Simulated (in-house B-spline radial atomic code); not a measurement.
Theory: non-relativistic CAM-B3LYP, spin-polarised, spherical fractional occupations, point nucleus, basis-set limit (computed with an in-house B-spline radial code). The occupation of the 6p shell is varied from At³⁺ ([Xe] 4f14 5d10 6s2 6p2 (high spin)) to At²⁺ ([Xe] 4f14 5d10 6s2 6p3 (high spin)), with spherical fractional occupations. Wanted, and plotted below: the total energy less the straight line between the end points, and the eigenvalue of 6p↑ (the dashed line is minus the energy to take the whole electron out).

The curve is convex (below the straight line), with the largest deviation among the points computed, −0.91 eV, at 0.5. The end points differ by 29.8 eV, the energy to take the electron out. The eigenvalue, which is the slope of the energy (Janak's theorem), moves from −33.5 eV at 0 to −26.2 eV at 1; for a straight line it would stay constant, and a parabola would sag by an eighth of this change, scaled to a whole electron, 0.91 eV. Convexity is the mark of the delocalisation error, which puts fractional charges too low; for p, d and f shells the spherical spreading of the fraction adds to it. Exact exchange at spherical fractional occupations leaves self-interaction in partly filled shells, which adds to the curvature.

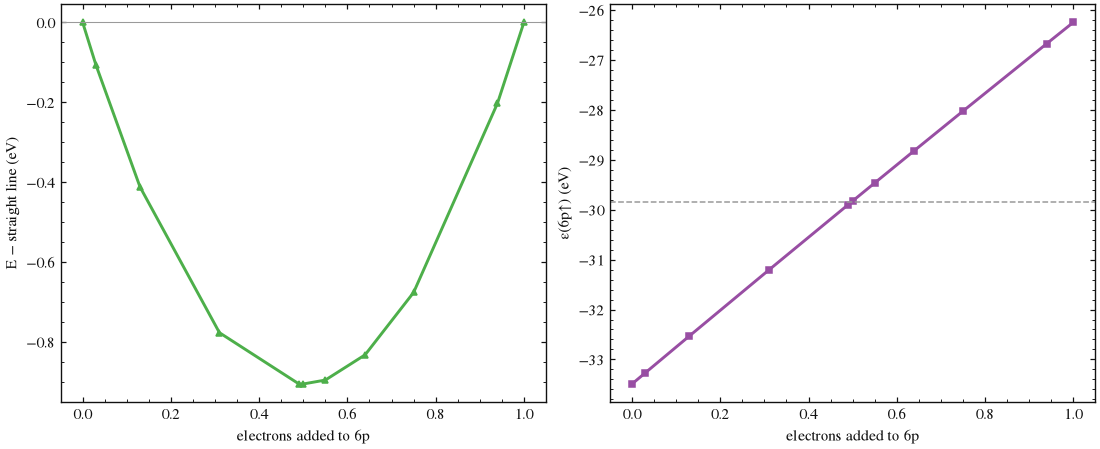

Time and hardware: 11 timed runs behind this took 3 to 3.4 s of wall time each (median 3.2 s), on one thread (processor not recorded).
